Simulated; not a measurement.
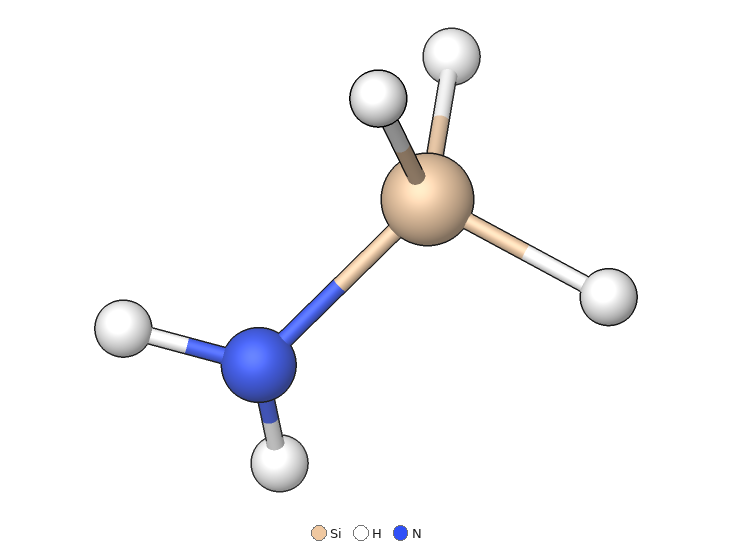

Rendered structure (ball-and-stick style). Every bond is drawn as one stick, whatever its order.

The geometry was computed by an optimisation with PBE0-D4/def2-TZVP.

What does the picture show?

It has 7 atoms: 5 hydrogen, 1 nitrogen and 1 silicon (H₅NSi). This geometry has Cs symmetry. Coordination, clear cases only: 1 Si tetrahedral.

The PBE0-D4/def2-TZVP relaxation behind this (7 atoms in its input) took 7 s (wall time) on 4 threads of AMD EPYC 9R14. The host was shared with other jobs. The program was a development build.
